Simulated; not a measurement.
# How the conductance of NbN/AlN/NbN changes with thickness, part 4 of 6

How fast does the current through NbN/AlN/NbN fall with each added layer? Both electrodes are NbN rock salt(111); the barrier is AlN wurtzite(0001) (whole bilayers). In the first transport cell, after relaxation, the nearest pair of electrode and barrier is Nb–N at 2.12 Å, along the normal, at the lower face and Nb–N at 2.92 Å, along the normal, at the upper one. All share a net of side 3.125 Å, which strains the lower electrode by +0.0 % and the barrier by -0.2 %, against typed lattice constants near PBE's. The first steps treat the bulk electrodes alone.

PBE DFT, plane waves, PAW files (the session's first sound run).

So far, transmission at the Fermi level (a spin, zone mean): step 4 (the open system: T(E)) 0.00127. Also channels of the lower lead: step 4 1.85.

## 5. Conductance, atomic planes in the barrier 4, gap between the electrodes 7.52 Å

Level of this step: PBE DFT, plane waves, PAW files; ballistic transmission by layer matching between semi-infinite leads.

System of this step: NbN/AlN/NbN. The cell holds 34 atoms: 16 Nb, 16 N and 2 Al. Cell: a = 3.125 Å, b = 3.125 Å, c = 57.247 Å, α = 90.0°, β = 90.0°, γ = 120.0°. Regions: left electrode, 15 atoms (8 Nb and 7 N); barrier, 4 atoms (2 N and 2 Al); right electrode, 15 atoms (8 Nb and 7 N). Vacuum lies along c.

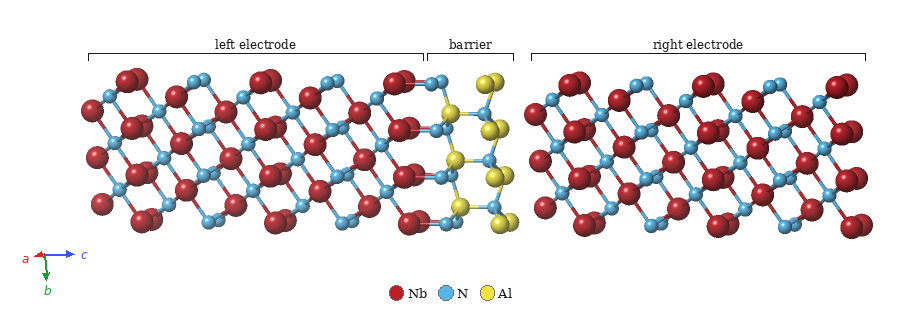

The cell of this step (niobium red, nitrogen blue, aluminium yellow). Bonds to atoms that aren't drawn are left out. 1×3×1 cells are drawn. Some periodic images of atoms are drawn too.

The conductance needs T(E) within ten thermal energies of the Fermi level, on steps under 1.5 kT, and a finer mesh (30×30), since the current can rest on few wavevectors.

input.yaml reads:

```yaml
crystal:
  lattice:
    - [3.125, 0.0, 0.0]
    - [-1.5625, 2.7063293868, 0.0]
    - [0.0, 0.0, 57.2473038177]
  atoms:
    - { symbol: Nb, position: [0.33333333, 0.66666667, 0.122276501] }
    - { symbol: "N", position: [0.66666667, 0.33333333, 0.1445747386] }
    - { symbol: Nb, position: [0.0, 0.0, 0.1668729762] }
    - { symbol: "N", position: [0.33333333, 0.66666667, 0.1891712139] }
    - { symbol: Nb, position: [0.66666667, 0.33333333, 0.2114694515] }
    - { symbol: "N", position: [0.0, 0.0, 0.2337676891] }
    - { symbol: Nb, position: [0.33333333, 0.66666667, 0.2560659268] }
    - { symbol: "N", position: [0.66666667, 0.33333333, 0.2783641644] }
    - { symbol: Nb, position: [0.0, 0.0, 0.300662402] }
    - { symbol: "N", position: [0.33333333, 0.66666667, 0.3229606397] }
    - { symbol: Nb, position: [0.66666667, 0.33333333, 0.3452588773] }
    - { symbol: "N", position: [0.0, 0.0, 0.3675571149] }
    - { symbol: Nb, position: [0.33333333, 0.66666667, 0.3898553526] }
    - { symbol: "N", position: [0.66666667, 0.33333333, 0.4121535902] }
    - { symbol: Nb, position: [0.0, 0.0, 0.4346852014] }
    - { symbol: "N", position: [0.0, 0.0, 0.4717265537] }
    - { symbol: Al, position: [0.33333333, 0.66666667, 0.4810903284] }
    - { symbol: "N", position: [0.33333333, 0.66666667, 0.5149055782] }
    - { symbol: Al, position: [0.0, 0.0, 0.5254771994] }
    - { symbol: Nb, position: [0.33333333, 0.66666667, 0.5659735517] }
    - { symbol: "N", position: [0.66666667, 0.33333333, 0.5878464098] }
    - { symbol: Nb, position: [0.0, 0.0, 0.6101446474] }
    - { symbol: "N", position: [0.33333333, 0.66666667, 0.6324428851] }
    - { symbol: Nb, position: [0.66666667, 0.33333333, 0.6547411227] }
    - { symbol: "N", position: [0.0, 0.0, 0.6770393603] }
    - { symbol: Nb, position: [0.33333333, 0.66666667, 0.699337598] }
    - { symbol: "N", position: [0.66666667, 0.33333333, 0.7216358356] }
    - { symbol: Nb, position: [0.0, 0.0, 0.7439340732] }
    - { symbol: "N", position: [0.33333333, 0.66666667, 0.7662323109] }
    - { symbol: Nb, position: [0.66666667, 0.33333333, 0.7885305485] }
    - { symbol: "N", position: [0.0, 0.0, 0.8108287861] }
    - { symbol: Nb, position: [0.33333333, 0.66666667, 0.8331270238] }
    - { symbol: "N", position: [0.66666667, 0.33333333, 0.8554252614] }
    - { symbol: Nb, position: [0.0, 0.0, 0.877723499] }
kpoints:
  mp_grid: { grid: [12, 12, 1] }
scf:
  occupations: { method: fermi_dirac, width: 0.1 }
  max_iter: 150
hamiltonian:
  xc: pbe
output:
  transmission:
    kmesh: [30, 30]
    e_range: [-0.26, 0.27]
    de: 0.0375
    leads: [[6, 8], [26, 28]]
```

Started as:

```console
$ dft run input.yaml --threads 4 --pin off --max-ram 12288MiB --backend cpu --events-out ev --progress --plain --runs-dir out
```

Numbers of over 12 decimals in the logs are rounded to 6 here.

Output:

```text
[...]
Crystal: 34 atoms, lattice volume = 484.156 Å³
Basis set: ecut = 420 eV, 9383 PW (Γ)
Bands: 181, of which v1, the nominal top of the filled ones, is band 147 counted from 1 (146 counted from 0)
Symmetry: 6 space group operations
[...]
k-points: 19 of 144 (time reversal used)
[...]
SCF iter   1: F=—  HF=-80084.751788 eV  |F-HF|=—  |Δ(HF+E_count)|=         —  Δρ=8.91e-3  dr2=6.06e1  ethr=1.77e-3  ⟨swp⟩=7.3  Hψ=15803  notcnv=0
[...]
SCF iter   8: F=-80084.579247 eV  HF=-80084.579247 eV  |F-HF|=6.94e-9  |Δ(HF+E_count)|=   1.00e-8  Δρ=1.34e-6  dr2=1.85e-8  ethr=3.40e-11  ⟨swp⟩=9.2  Hψ=10289  notcnv=0
SCF 1 converged in 8 iterations: F = -80084.579247 eV  dr2 = 1.85e-8
[...]
transmission: 413 of 4095 steps passed
transmission: 826 of 4095 steps passed
[...]
transmission: 4095 of 4095 steps passed
SCF converged after 8 iterations
Free energy (F): -80084.579247 eV
[...]
Internal energy: -80083.965529 eV  (E = F + TS)
E sigma→0 (E₀):  -80084.272388 eV
Entropy (-TS):   -0.613718 eV (-18.051 meV/atom)
Fermi energy:    13.791255 eV
[...]
--- Band table (eV; the first three rows and the last of 19) ---
  k-point 0: bands = [... 143 lower, 12.7279, 12.7458, 12.7458, 12.7703, 13.0168, 13.0325, 13.0602, 13.1652, ... 30 higher]
  k-point 1: bands = [... 143 lower, 12.7951, 12.9097, 12.9333, 12.9400, 13.0473, 13.0743, 13.1872, 13.2553, ... 30 higher]
  k-point 2: bands = [... 143 lower, 12.9291, 12.9577, 13.0605, 13.3147, 13.3412, 13.3740, 13.4096, 13.4607, ... 30 higher]
  k-point 18: bands = [... 143 lower, 13.5589, 13.5689, 13.5868, 13.8781, 13.9589, 14.0986, 14.2331, 14.2581, ... 30 higher]
--- Transmission ---
  basis      : 73 plane waves across, 45 finite elements along
  points     : 91, standing for a mesh of 30 x 30
  filling    : by the input's occupations and mesh, since the crystals that have channels conduct as metals do. If one of these is a semiconductor, that mesh has misplaced its level
[...]
filled         : 10.3 meV under the level at which it is neutral
    channels       : 1.822222e0 a spin
    conductance    : 1.6643e15 S/m² at 300 K; may be off by some 0.0 % by where its bands' edges are placed, 3.0 % from the k-mesh, 0.2 % from the distance to neutral
    slowest decay  : 0.0060 /Å at (0.2667, 0.1667)
[...]
filled         : 18.6 meV under the level at which it is neutral
    channels       : 1.808889e0 a spin
[...]
slowest decay  : 0.0062 /Å at (0.2667, 0.1667)
  junction   : crystal 0 to crystal 1, 17.09 to 40.16 Å
    transmission   : 6.783753e-2 a spin
    conductance    : 6.4177e13 S/m² at 300 K (6.8404e13 on every other point, 6.4576e13 on every other energy)
    error estimate : 0.6 % from the energy spacing and 2.2 % from band edges of the leads and from resonances (wavevectors taken as independent; lower de), 7.3 % from the k-mesh, 36.5 % from the steps of its leads' Hamiltonians or their offsets (lay more layers), 1.2 % from the distance to neutral
    resistance     : 1.4981e-2 Ω µm² beyond half of each lead's own
```

Run time: 3.3 min. Hardware: 4 threads of Arm Neoverse V1, shared host; peak memory 2.6 GiB; 12 min of CPU time.

This step gave:

```yaml
free_energy: -80084.5792 eV
fermi_energy: 13.79 eV
transmission_at_the_fermi_level_a_spin_zone_mean: 0.06784
channels_of_the_lower_lead: 1.822
channels_of_the_upper_lead: 1.809
potential_step_in_the_lower_lead: 17.2 meV
ballistic_conductance_of_the_lower_lead: 1.66e15 S/m²
potential_step_in_the_upper_lead: 15.4 meV
ballistic_conductance_of_the_upper_lead: 1.66e15 S/m²
junction_conductance: 6.42e13 S/m²
error_estimates_by_source_in_the_log_s_order: 0.6, 2.2, 7.3, 36.5, 1.2 %
resistance_area_product_beyond_the_leads: 0.01498 Ω um²
```

One spin. The transmission, zone mean by energy, zero at the Fermi level:

| energy (eV) | transmission, zone mean |
| --- | --- |
| -0.260 | 0.0561 |
| -0.223 | 0.0581 |
| -0.185 | 0.0654 |
| -0.147 | 0.0656 |
| -0.110 | 0.0676 |
| -0.072 | 0.0683 |
| -0.035 | 0.0696 |
| 0.003 | 0.0678 |
| 0.040 | 0.0733 |
| 0.077 | 0.0760 |
| 0.115 | 0.0681 |
| 0.152 | 0.0612 |
| 0.190 | 0.0583 |
| 0.228 | 0.0649 |
| 0.265 | 0.0627 |

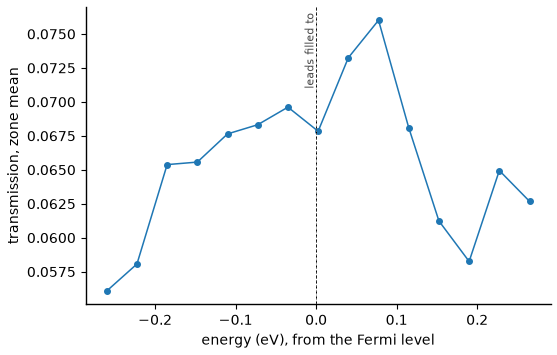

Transmission, zone mean, plotted against energy.

One spin. Open channels, zone mean against energy, zero at the Fermi level:

| energy (eV) | lower lead | upper lead |
| --- | --- | --- |
| -0.260 | 1.79 | 1.8 |
| -0.223 | 1.81 | 1.81 |
| -0.185 | 1.83 | 1.83 |
| -0.147 | 1.85 | 1.84 |
| -0.110 | 1.88 | 1.88 |
| -0.072 | 1.83 | 1.80 |
| -0.035 | 1.80 | 1.80 |
| 0.003 | 1.82 | 1.81 |
| 0.040 | 1.85 | 1.83 |
| 0.077 | 1.81 | 1.84 |
| 0.115 | 1.83 | 1.83 |
| 0.152 | 1.85 | 1.89 |
| 0.190 | 1.84 | 1.85 |
| 0.228 | 1.89 | 1.88 |
| 0.265 | 1.88 | 1.86 |

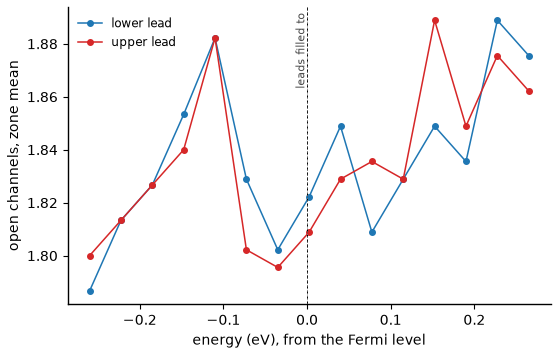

Open channels, zone mean against energy.

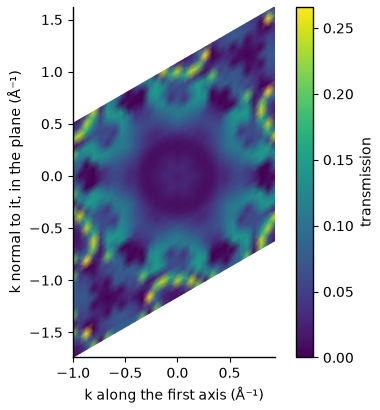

Transmission over k1 and k2. At 0.0025 eV from the Fermi level.

G = 6.4e13 S/m² (1/G = 0.0156 Ω µm²). The largest error estimate is 36 %, from the leads' potential steps. In the worse lead the potential repeats within 17 meV, which the program lets pass, though it still puts 36 % of error on the junction's conductance through them. By hand, Landauer's formula with T at one energy: G = (e²/h) ΣT / A = 3.874e-5 S × 0.136 / 8.457 Å² = 6.2e13 S/m², with T summed over both spins. The printed value averages T over the Fermi window and is 1.0 times this.

## 6. Conductance, 38 atoms

System of this step: NbN/AlN/NbN. The cell holds 38 atoms: 16 Nb, 18 N and 4 Al. Cell: a = 3.125 Å, b = 3.125 Å, c = 62.252 Å, α = 90.0°, β = 90.0°, γ = 120.0°. Regions: left electrode, 15 atoms (8 Nb and 7 N); barrier, 8 atoms (4 N and 4 Al); right electrode, 15 atoms (8 Nb and 7 N). Vacuum lies along c.

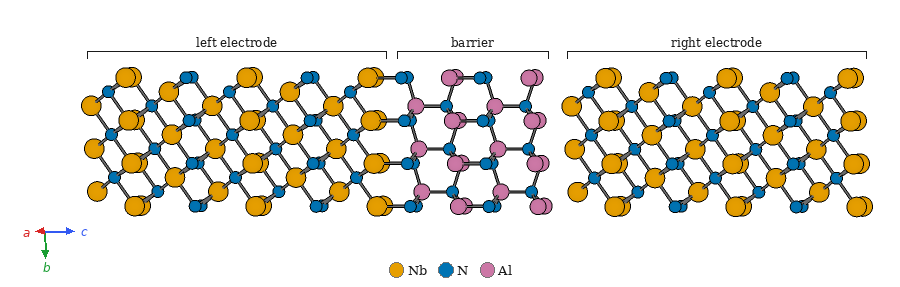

The cell of this step (niobium orange, nitrogen blue, aluminium pink). Bonds to atoms that aren't drawn are left out. 1×3×1 cells are drawn. Some periodic images of atoms are drawn too.

Barrier layers are added or taken out in the middle, and the relaxed faces stay.

input.yaml reads:

```yaml
crystal:
  lattice:
    - [3.125, 0.0, 0.0]
    - [-1.5625, 2.7063293868, 0.0]
    - [0.0, 0.0, 62.2519120014]
  atoms:
    - { symbol: Nb, position: [0.33333333, 0.66666667, 0.1124463454] }
    - { symbol: "N", position: [0.66666667, 0.33333333, 0.1329519643] }
    - { symbol: Nb, position: [0.0, 0.0, 0.1534575833] }
    - { symbol: "N", position: [0.33333333, 0.66666667, 0.1739632022] }
    - { symbol: Nb, position: [0.66666667, 0.33333333, 0.1944688211] }
    - { symbol: "N", position: [0.0, 0.0, 0.21497444] }
    - { symbol: Nb, position: [0.33333333, 0.66666667, 0.2354800589] }
    - { symbol: "N", position: [0.66666667, 0.33333333, 0.2559856778] }
    - { symbol: Nb, position: [0.0, 0.0, 0.2764912968] }
    - { symbol: "N", position: [0.33333333, 0.66666667, 0.2969969157] }
    - { symbol: Nb, position: [0.66666667, 0.33333333, 0.3175025346] }
    - { symbol: "N", position: [0.0, 0.0, 0.3380081535] }
    - { symbol: Nb, position: [0.33333333, 0.66666667, 0.3585137724] }
    - { symbol: "N", position: [0.66666667, 0.33333333, 0.3790193914] }
    - { symbol: Nb, position: [0.0, 0.0, 0.3997396223] }
    - { symbol: "N", position: [0.0, 0.0, 0.433803115] }
    - { symbol: Al, position: [0.33333333, 0.66666667, 0.4424141092] }
    - { symbol: "N", position: [0.33333333, 0.66666667, 0.4735108549] }
    - { symbol: Al, position: [0.0, 0.0, 0.482669852] }
    - { symbol: "N", position: [0.0, 0.0, 0.5137123972] }
    - { symbol: Al, position: [0.33333333, 0.66666667, 0.5228955325] }
    - { symbol: "N", position: [0.33333333, 0.66666667, 0.5539036979] }
    - { symbol: Al, position: [0.0, 0.0, 0.5636254364] }
    - { symbol: Nb, position: [0.33333333, 0.66666667, 0.6008661718] }
    - { symbol: "N", position: [0.66666667, 0.33333333, 0.6209806086] }
    - { symbol: Nb, position: [0.0, 0.0, 0.6414862276] }
    - { symbol: "N", position: [0.33333333, 0.66666667, 0.6619918465] }
    - { symbol: Nb, position: [0.66666667, 0.33333333, 0.6824974654] }
    - { symbol: "N", position: [0.0, 0.0, 0.7030030843] }
    - { symbol: Nb, position: [0.33333333, 0.66666667, 0.7235087032] }
    - { symbol: "N", position: [0.66666667, 0.33333333, 0.7440143222] }
    - { symbol: Nb, position: [0.0, 0.0, 0.7645199411] }
    - { symbol: "N", position: [0.33333333, 0.66666667, 0.78502556] }
    - { symbol: Nb, position: [0.66666667, 0.33333333, 0.8055311789] }
    - { symbol: "N", position: [0.0, 0.0, 0.8260367978] }
    - { symbol: Nb, position: [0.33333333, 0.66666667, 0.8465424167] }
    - { symbol: "N", position: [0.66666667, 0.33333333, 0.8670480357] }
    - { symbol: Nb, position: [0.0, 0.0, 0.8875536546] }
kpoints:
  mp_grid: { grid: [12, 12, 1] }
scf:
  occupations: { method: fermi_dirac, width: 0.1 }
  max_iter: 150
hamiltonian:
  xc: pbe
output:
  transmission:
    kmesh: [30, 30]
    e_range: [-0.26, 0.27]
    de: 0.0375
    leads: [[6, 8], [30, 32]]
```

Output:

```text
[...]
Crystal: 38 atoms, lattice volume = 526.482 Å³
Basis set: ecut = 420 eV, 10205 PW (Γ)
Bands: 193, of which v1, the nominal top of the filled ones, is band 155 counted from 1 (154 counted from 0)
Symmetry: 6 space group operations
[...]
k-points: 19 of 144 (time reversal used)
[...]
SCF iter   1: F=—  HF=-81933.215624 eV  |F-HF|=—  |Δ(HF+E_count)|=         —  Δρ=8.52e-3  dr2=1.33e1  ethr=1.77e-3  ⟨swp⟩=8.3  Hψ=17427  notcnv=0
[...]
SCF iter   9: F=-81933.051657 eV  HF=-81933.051657 eV  |F-HF|=6.64e-8  |Δ(HF+E_count)|=   7.87e-9  Δρ=2.51e-6  dr2=8.50e-8  ethr=3.23e-11  ⟨swp⟩=9.2  Hψ=12039  notcnv=0
SCF 1 converged in 9 iterations: F = -81933.051657 eV  dr2 = 8.50e-8
[...]
transmission: 467 of 4641 steps passed
transmission: 934 of 4641 steps passed
[...]
transmission: 4641 of 4641 steps passed
SCF converged after 9 iterations
Free energy (F): -81933.051657 eV
[...]
Internal energy: -81932.437981 eV  (E = F + TS)
E sigma→0 (E₀):  -81932.744819 eV
Entropy (-TS):   -0.613676 eV (-16.149 meV/atom)
Fermi energy:    13.422787 eV
[...]
--- Band table (eV; the first three rows and the last of 19) ---
  k-point 0: bands = [... 151 lower, 12.3591, 12.3764, 12.3764, 12.4087, 12.6480, 12.6643, 12.6906, 12.7969, ... 34 higher]
  k-point 1: bands = [... 151 lower, 12.4258, 12.5406, 12.5638, 12.5699, 12.6781, 12.7053, 12.8183, 12.8860, ... 34 higher]
  k-point 2: bands = [... 151 lower, 12.5597, 12.5865, 12.6917, 12.9357, 12.9716, 13.0040, 13.0401, 13.0887, ... 34 higher]
  k-point 18: bands = [... 151 lower, 13.1919, 13.1995, 13.2178, 13.5098, 13.5866, 13.7271, 13.8672, 13.8881, ... 34 higher]
--- Transmission ---
  basis      : 73 plane waves across, 51 finite elements along
  points     : 91, standing for a mesh of 30 x 30
[...]
filled         : 10.1 meV under the level at which it is neutral
    channels       : 1.822222e0 a spin
[...]
slowest decay  : 0.0060 /Å at (0.2667, 0.1667)
[...]
filled         : 19.0 meV under the level at which it is neutral
    channels       : 1.808889e0 a spin
[...]
slowest decay  : 0.0062 /Å at (0.2667, 0.1667)
  junction   : crystal 0 to crystal 1, 17.09 to 45.17 Å
    transmission   : 8.875739e-4 a spin
[...]
resistance     : 1.2242e0 Ω µm² beyond half of each lead's own
```

The job ended after 3.9 min (4 threads; peak memory 2.9 GiB).

Numbers from this step:

| Property | Result |
| --- | --- |
| free energy | -81933.0517 eV |
| Fermi energy | 13.42 eV |
| transmission at the Fermi level (a spin, zone mean) | 8.88e-4 |
| potential step in the lower lead | 17.3 meV |
| potential step in the upper lead | 15.6 meV |
| junction conductance | 8.16e11 S/m² |
| error estimates by source, in the log's order | 0.5, 6.1, 10, 3066, 0.2 % |
| resistance-area product beyond the leads | 1.224 Ω um² |

One spin. Table of transmission, zone mean by energy, zero at the Fermi level:

| energy (eV) | transmission, zone mean |
| --- | --- |
| -0.260 | 8.1e-4 |
| -0.223 | 8.3e-4 |
| -0.185 | 8.4e-4 |
| -0.147 | 8.5e-4 |
| -0.110 | 7.7e-4 |
| -0.072 | 8.9e-4 |
| -0.035 | 8.7e-4 |
| 0.003 | 8.9e-4 |
| 0.040 | 8.4e-4 |
| 0.077 | 8.4e-4 |
| 0.115 | 0.00117 |
| 0.152 | 0.00121 |
| 0.190 | 7.3e-4 |
| 0.228 | 6.6e-4 |
| 0.265 | 5.8e-4 |

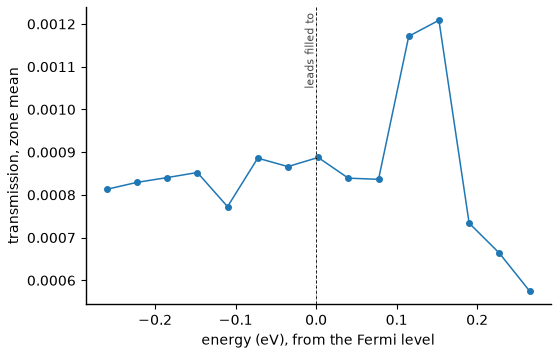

Transmission, zone mean against energy.

One spin. Open channels, zone mean against energy, zero at the Fermi level:

| energy (eV) | lower lead | upper lead |
| --- | --- | --- |
| -0.260 | 1.79 | 1.8 |
| -0.223 | 1.81 | 1.81 |
| -0.185 | 1.83 | 1.83 |
| -0.147 | 1.85 | 1.84 |
| -0.110 | 1.88 | 1.88 |
| -0.072 | 1.83 | 1.82 |
| -0.035 | 1.80 | 1.80 |
| 0.003 | 1.82 | 1.81 |
| 0.040 | 1.85 | 1.83 |
| 0.077 | 1.81 | 1.84 |
| 0.115 | 1.83 | 1.83 |
| 0.152 | 1.85 | 1.89 |
| 0.190 | 1.84 | 1.85 |
| 0.228 | 1.89 | 1.86 |
| 0.265 | 1.88 | 1.86 |

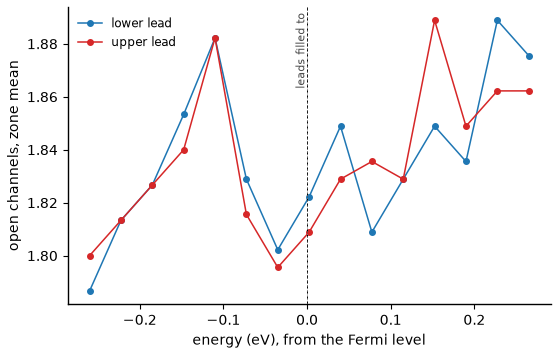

Open channels, zone mean, plotted against energy.

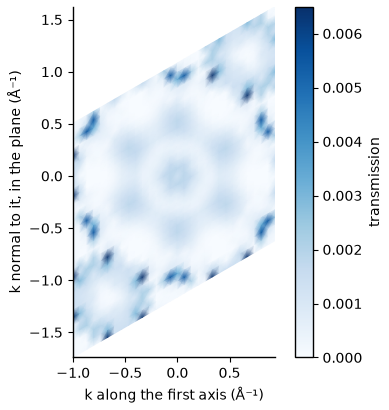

Transmission over k1 and k2. At 0.0025 eV from the Fermi level.

G = 8.2e11 S/m² (1/G = 1.22 Ω µm²), 0.013 times the step before of this kind. The largest error estimate is 3066 %, from the leads' potential steps. In the worse lead the potential repeats within 17 meV, which the program lets pass, though it still puts 3066 % of error on the junction's conductance through them.

(Part 4 of 6 ends here.)

[Logs are printed without paths, hosts, clocks, repeated set-up lines and the standing remarks that a program may print on its own settings, such as how far it seeks lower states.]

[Hosts, paths, dates, database ids (printed as entryN), source tags and the programs' standing remarks are cut or masked in the printed files.]
